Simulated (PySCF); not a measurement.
# C₄H₆MoN₂O₄ (SMILES [NH3]->[Mo](<-[NH3])(<-[C-]#[O+])(<-[C-]#[O+])(<-[C-]#[O+])<-[C-]#[O+]): what the fields show

```yaml
atoms:
  - { symbol: Mo, position_ang: [-0.0018, 0.0008, 0.0049] }
  - { symbol: N, position_ang: [-0.0278, -0.0050, 2.2955] }
  - { symbol: H, position_ang: [-0.4852, 0.8223, 2.6751] }
  - { symbol: H, position_ang: [0.9073, -0.0314, 2.6982] }
  - { symbol: H, position_ang: [-0.5285, -0.8096, 2.6691] }
  - { symbol: N, position_ang: [0.0244, 0.0028, -2.2860] }
  - { symbol: H, position_ang: [0.5278, 0.8054, -2.6604] }
  - { symbol: H, position_ang: [-0.9098, 0.0313, -2.6908] }
  - { symbol: H, position_ang: [0.4799, -0.8264, -2.6635] }
  - { symbol: C, position_ang: [2.0185, -0.0111, 0.0015] }
  - { symbol: O, position_ang: [3.1735, -0.0178, 0.0017] }
  - { symbol: C, position_ang: [-2.0219, 0.0145, -0.0142] }
  - { symbol: O, position_ang: [-3.1766, 0.0221, -0.0446] }
  - { symbol: C, position_ang: [0.0104, 2.0207, 0.0158] }
  - { symbol: O, position_ang: [0.0168, 3.1755, 0.0277] }
  - { symbol: C, position_ang: [-0.0146, -2.0198, 0.0106] }
  - { symbol: O, position_ang: [-0.0209, -3.1748, 0.0196] }
```

Geometry: PBE0-D3(BJ)/def2-SVP; core potentials replace the inner electrons of Mo.

Level of theory: PBE0/def2-SVPD, SCF density, gas phase, scalar-relativistic core potentials on the heavy atoms in PySCF 2.14.0.

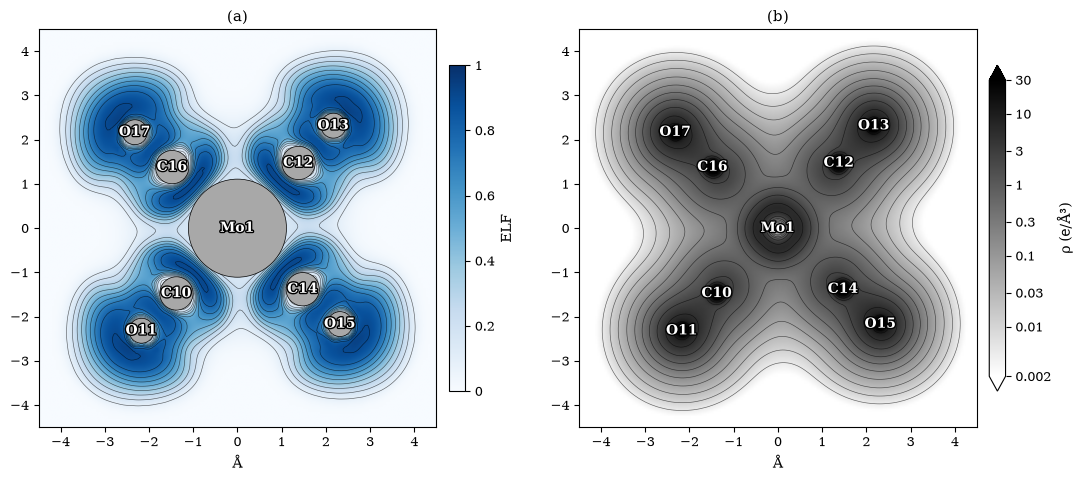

Figure 1. (a) electron localisation function; (b) electron density on the plane of atoms C10, Mo1 and C14. Grey discs cover the atomic cores in the ELF map.

> Interpret the plot.

Atoms in the plane: Mo, C and O. C–O (1.15 Å): ρ is about 3.8 e/Å³ halfway; the ELF peaks at about 0.85 between the atoms: a multiple bond. C–Mo (2.02 Å): ρ is about 0.78 e/Å³ halfway; the ELF peaks at about 0.90 in the valence shell of C, 0.6 Å from its nucleus, and is about 0.15 at the midpoint. The ELF also peaks beside O11, O15, O17 and O13, away from the bonds: lone-pair regions.

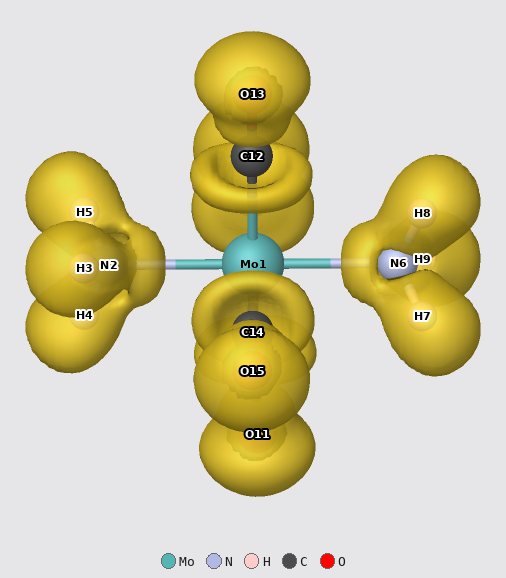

Figure 2. Isosurface of the electron localisation function at 0.75 (yellow), seen from one side. Core shells and regions of very low density are left out.

> What do the ELF domains correspond to?

At this value the surface marks out four lobes of the valence shell of C pointing towards Mo (polar bonds), four regions on O in which the atom's valence shell and bonds are merged and two joined regions spread over several atoms (H, N), in which their bonds and any lone pairs are merged.

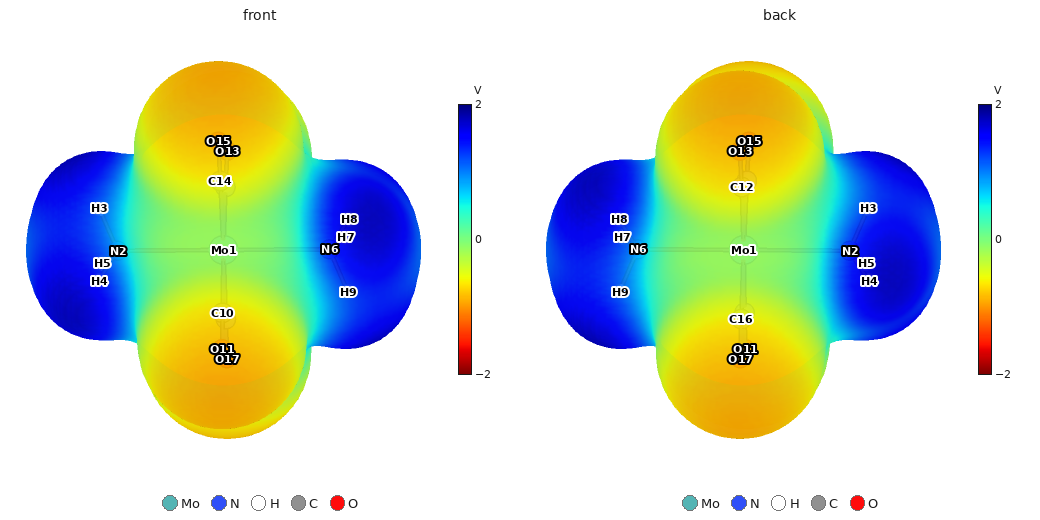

Figure 3. The molecular electrostatic potential painted on the density surface at 0.001 e/bohr³, seen from the front and from behind; red is negative and blue positive.

> Where is the surface potential most negative and most positive?

The most negative region (about −0.9 V) lies over O11, O13, O15 and O17, the most positive (about +1.8 V) over the H atoms.

Timing: the TDDFT PBE0/def2-SVPD run behind this (17 atoms in its input) took 4.6 min (wall time) on one thread of Intel Xeon at 2.5 GHz, with a peak memory of 1.5 GiB. The host was shared with other jobs.
